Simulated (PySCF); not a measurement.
**YbP (quartet): density, localisation and related maps**

```xyz
2

Yb    0.0000    0.0000   -0.4279
P     0.0000    0.0000    2.4031
```

Computed with PBE0/x2c-SVPall, spin-free X2C-1e, Gaussian nucleus, at a bond length of 2.831 Å (PySCF 2.14.0).

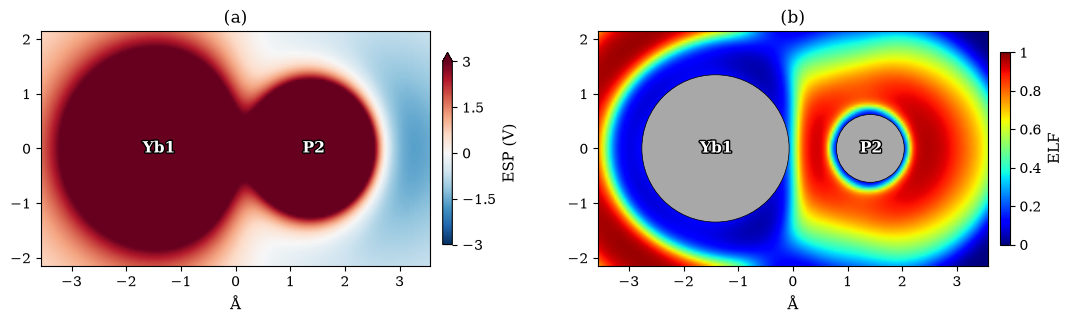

Figure 1. (a) molecular electrostatic potential; (b) electron localisation function on a plane that holds the molecular axis. Grey discs cover the atomic cores in the ELF map.

Q: What do the fields say about this system?

A: The section cuts through Yb and P sites. Yb–P (2.83 Å): the ELF peaks at about 0.90 in the valence shell of P, 1.0 Å from its nucleus, and is about 0.40 at the midpoint. In this plane, outside the dense part of the molecule, the potential is most negative (−1.6 V) near P2.

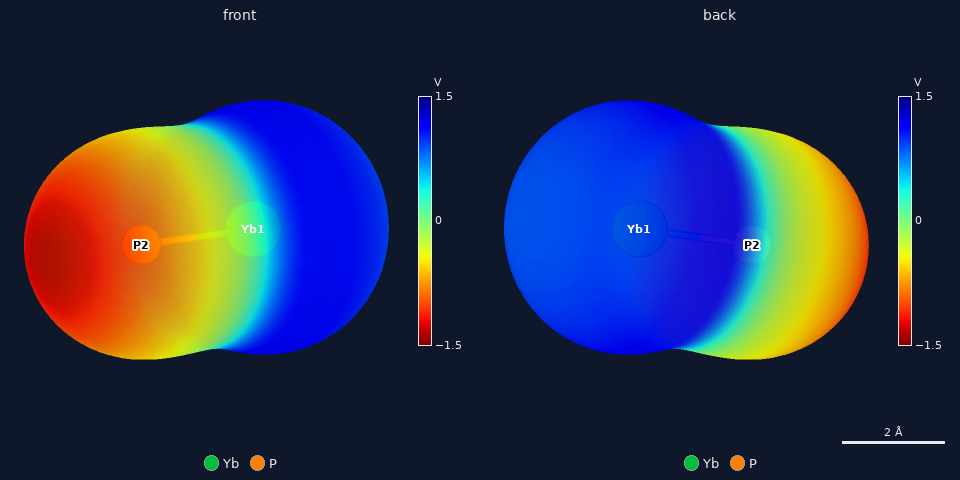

Figure 2. The molecular electrostatic potential painted on the density surface at 0.001 e/bohr³, seen from the front and from behind; red is negative and blue positive.

Q: Which sites attract a positive test charge, and which a negative one?

A: A positive charge is drawn to the negative regions and a negative charge to the positive ones. The most negative region (about −1.3 V) lies over P2, the most positive (about +1.2 V) over Yb1.
